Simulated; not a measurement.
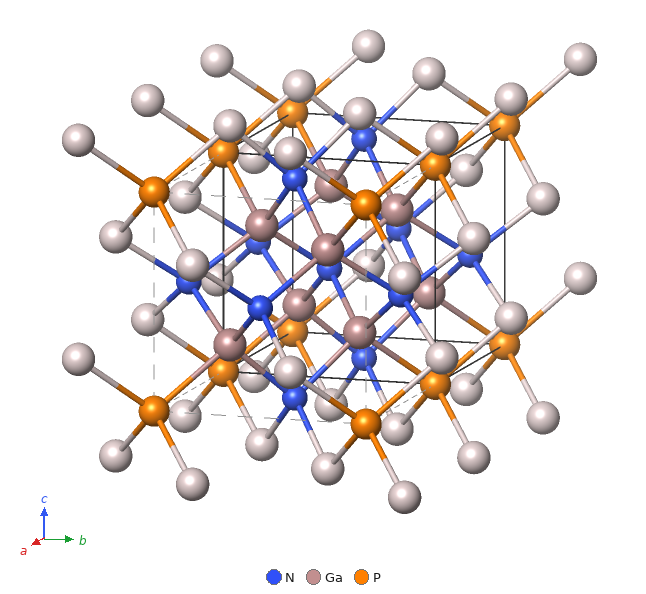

An orthographic ball-and-stick view of the structure, slightly off an axis. A 2×1×1 array of cells is drawn; the conventional unit cell has the solid edges. The bonded neighbours beyond the faces are included, in fainter colours.

Ga₄PN₃, space group P-43m (No. 215), a = 4.75 Å, b = 4.75 Å, c = 4.75 Å, α = 90.00°, β = 90.00°, γ = 90.00°.

Computed with difference of finished runs, DFT, HSE06, plane waves, PAW. Settings: a kinetic-energy cutoff of 420 eV.

### Does it come out as a metal, or with a gap?

A semiconductor at this level, with a gap of 0.69 eV.

The cell started as a structure type filled with these elements by a generator (whether the compound takes this form wasn't checked). Earlier steps of the study may have refined or changed the cell and positions. It was the input of a calculation with the program.
